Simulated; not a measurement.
# Run report: Ag, atomic calculation

System: a free Ag atom in the configuration [Kr] 4d10 5s1 (high spin).
Method: non-relativistic Kohn-Sham, exchange-only LDA, spin-polarised, spherical densities, point nucleus (the in-house radial solver).

### Output
```
1s      1   1.0000        -900.23026222
2s      1   1.0000        -129.78751207
2p      1   3.0000        -120.83921527
3s      1   1.0000         -23.61757357
3p      1   3.0000         -20.00646023
3d      1   5.0000         -13.30614629
4s      1   1.0000          -3.17091143
4p      1   3.0000          -2.03512948
4d      1   5.0000          -0.25376105
5s      1   1.0000          -0.14155266
1s      2   1.0000        -900.22966397
2s      2   1.0000        -129.78803285
2p      2   3.0000        -120.83953080
3s      2   1.0000         -23.61756825
3p      2   3.0000         -20.00650069
3d      2   5.0000         -13.30643624
4s      2   1.0000          -3.17227308
4p      2   3.0000          -2.03573930
4d      2   5.0000          -0.24601762
5s      2   0.0000          -0.09602709
Etot -5190.578268043454
Ekin 5190.578267846466
Encl -12374.031130647736
Eh 2129.5227797667185
Exc -136.64818500890217
err 2.551756666047945e-09
it 16
```

### Orbitals

```tsv
orbital	occupation	energy (eV)	⟨r⟩ (bohr)	outer maximum (bohr)
1s up	1	−24496.5	0.03242	0.0215
1s down	1	−24496.5	0.03242	0.0215
2s down	1	−3531.7	0.1406	0.119
2s up	1	−3531.7	0.1406	0.119
2p down	3	−3288.2	0.1201	0.0934
2p up	3	−3288.2	0.1201	0.0934
3s up	1	−642.667	0.3820	0.345
3s down	1	−642.667	0.3820	0.345
3p down	3	−544.405	0.3737	0.331
3p up	3	−544.404	0.3737	0.331
3d down	5	−362.087	0.3459	0.274
3d up	5	−362.079	0.3459	0.274
4s down	1	−86.322	0.9423	0.848
4s up	1	−86.285	0.9428	0.848
4p down	3	−55.395	1.014	0.887
4p up	3	−55.379	1.015	0.887
4d up	5	−6.905	1.430	1.03
4d down	5	−6.694	1.396	1.03
5s up	1	−3.852	3.364	2.67
5s down	0	−2.613	3.360	2.60
```

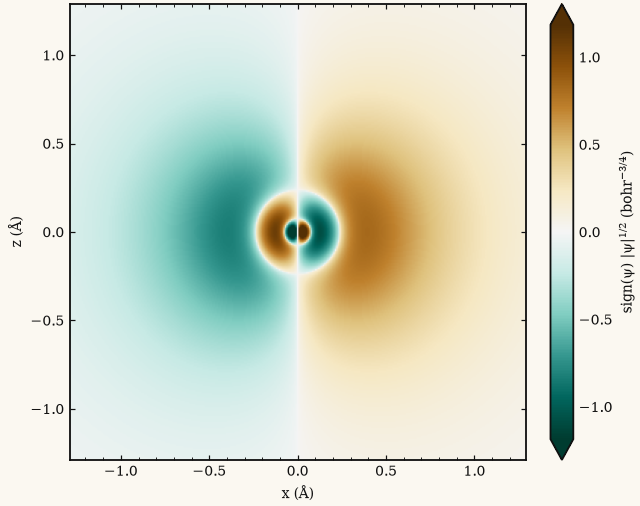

Figure 1. The 4p(x) orbital of up spin. The radial function comes from the spherical calculation and is multiplied by a real spherical harmonic; the overall sign is chosen so that the largest lobe of P(r) is positive. In the xz plane through the nucleus, the colour gives the signed square root of ψ. (1 bohr = 0.529 Å.) It has the nodal plane yz and 2 radial nodes, at r = 0.143 and 0.450 bohr. The outermost maximum of P² lies at 0.887 bohr, ⟨r⟩ = 1.02 bohr, 90 % of the charge lies within 1.51 bohr, and the eigenvalue is −55.4 eV, with 3 electrons in the shell for this spin.

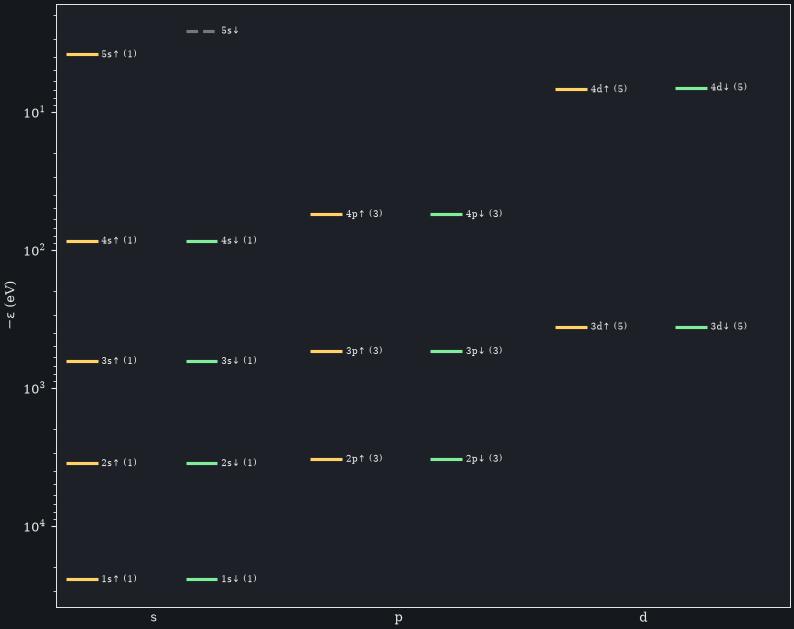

Figure 2. The occupied levels and a few empty ones, on a logarithmic scale of binding energy, are drawn by angular momentum (occupations in brackets, up spins at the left of each column and down spins at the right, empty levels dashed). The highest occupied level is 5s up at −3.85 eV. The highest 7 occupied levels, from the top down, are 5s up (−3.85 eV), 4d down (−6.69 eV), 4d up (−6.91 eV), 4p up (−55.4 eV), 4p down (−55.4 eV), 4s up (−86.3 eV), 4s down (−86.3 eV). The lowest empty level drawn is 5s down at −2.61 eV. The largest exchange splitting (down less up) among the shells drawn in both spins is that of 5s, 1.24 eV.

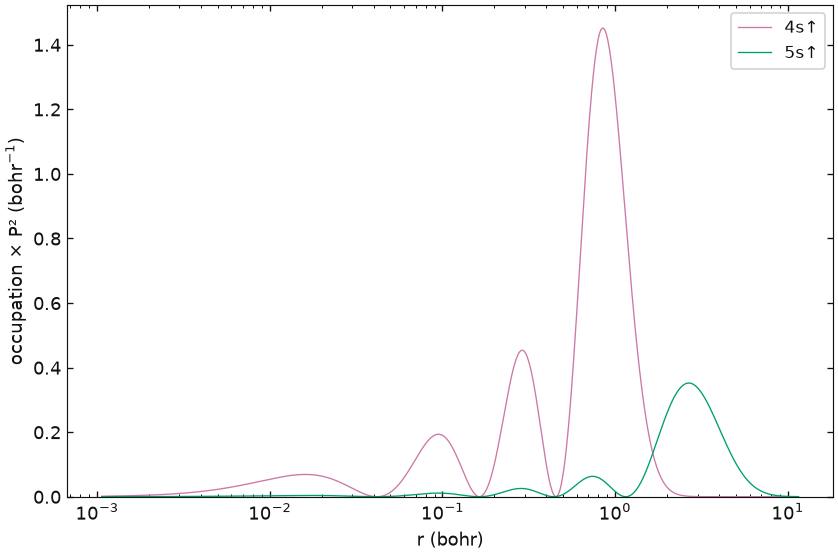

Figure 3. The radial probability densities P² of 4s up and 5s up, each times its occupation. 4s up: outer maximum at 0.848 bohr, ⟨r⟩ = 0.943 bohr, 3 nodes, eigenvalue −86.3 eV; 5s up: outer maximum at 2.67 bohr, ⟨r⟩ = 3.36 bohr, 4 nodes, eigenvalue −3.85 eV.

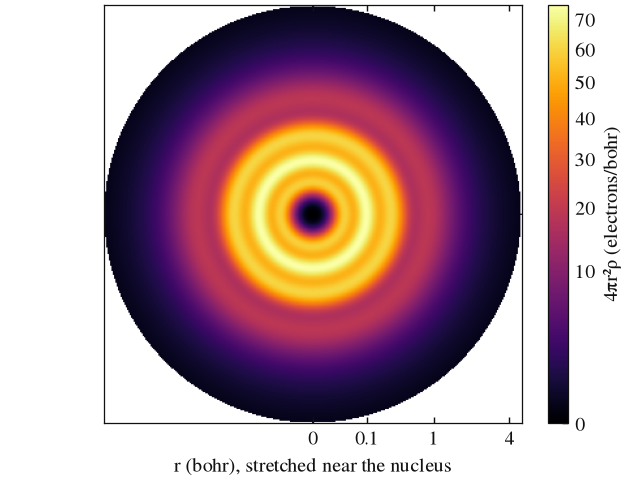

Figure 4. The radial density 4πr²ρ as a disc about the nucleus, with the radius drawn as r to the power 0.35. There are 4 maxima, at r = 0.0236, 0.100, 0.293 and 0.883 bohr, parted by minima at 0.0450, 0.193 and 0.652 bohr, inside which lie 2.0, 11.3 and 29.0 electrons. The configuration has 5 principal shells, so not every shell has a maximum of its own.

### Input
```
Z 47
configuration [Kr] 4d10 5s1
relativity non-relativistic
functional lda,
spin polarised
nucleus point
```

Energies in input and log are in hartree, lengths in bohr.

### Key numbers

```
                       quantity                      value
                        outcome                  converged
                   total energy         −5190.5783 hartree
                 kinetic energy          5190.5783 hartree
        electron–nucleus energy        −12374.0311 hartree
                 Hartree energy          2129.5228 hartree
    exchange–correlation energy        −136.648185 hartree
radius at density 0.001 e/bohr³                  4.33 bohr
                 SCF iterations                         16
                       hardware  1 CPU thread, shared host
```

### Notes

Relativity is left out, which matters for an atom this heavy.

The run behind this took 0.21 s of wall time on one thread (processor not recorded).
